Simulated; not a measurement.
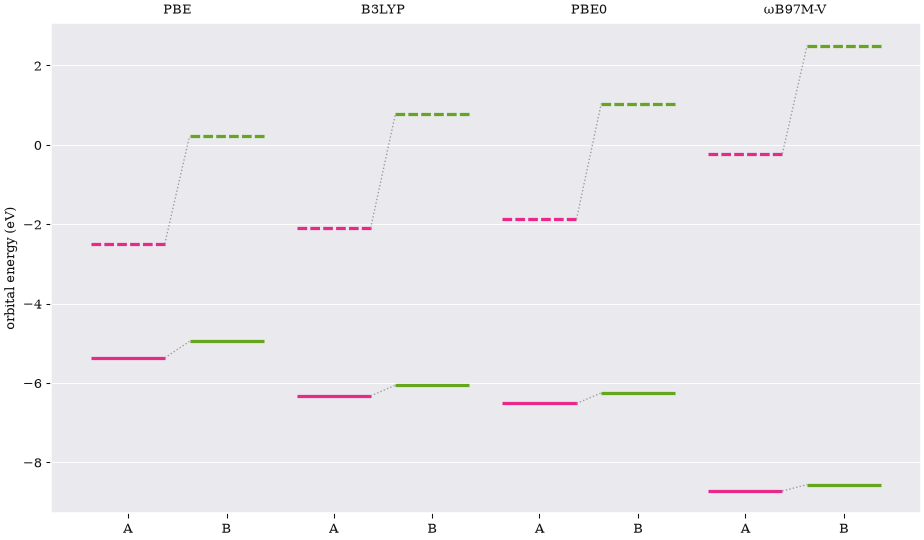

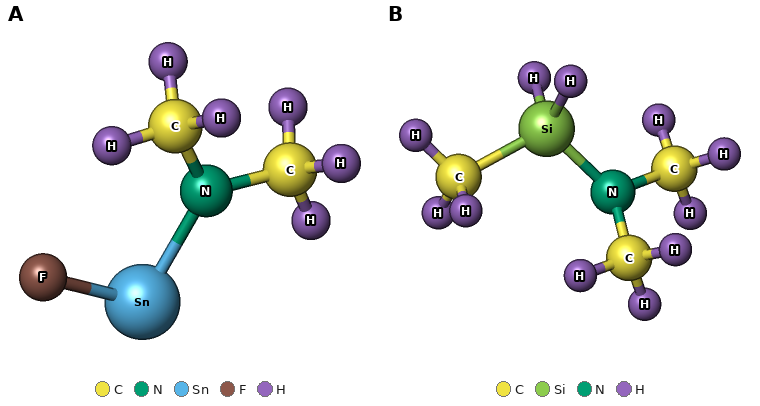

One change: A, C₂H₆FNSn (SMILES C[N](C)[Sn][F]), becomes B, C₃H₁₁NSi (SMILES C[SiH2]N(C)C). SnF (bound through Sn) on N is replaced by CH₅Si (bound through Si). HOMO (solid) and LUMO (dashed) computed in def2-TZVPP at PBE0-D4/def2-TZVP geometries, both minima by their frequencies, gas phase. Empty levels above zero depend strongly on the basis.

What does the change do to HOMO and LUMO?

PBE: the HOMO rises by 0.41 eV, the LUMO rises by 2.71 eV, and the separation goes from 2.87 to 5.17 eV. B3LYP: the HOMO rises by 0.27 eV, the LUMO rises by 2.87 eV, and the separation goes from 4.23 to 6.83 eV. PBE0: the HOMO rises by 0.27 eV, the LUMO rises by 2.91 eV, and the separation goes from 4.65 to 7.29 eV. ωB97M-V: the HOMO rises by 0.16 eV, the LUMO rises by 2.72 eV, and the separation goes from 8.50 to 11.06 eV.

Do the functionals agree on the effect?

They agree on the direction for both levels; the HOMO shift lies between 0.16 and 0.41 eV and the LUMO shift between 2.71 and 2.91 eV, while the separations themselves differ by up to 5.9 eV between functionals.

Note: core potentials past krypton; spin-orbit coupling is left out, and with Sn it can shift these values; one conformer of each flexible molecule.
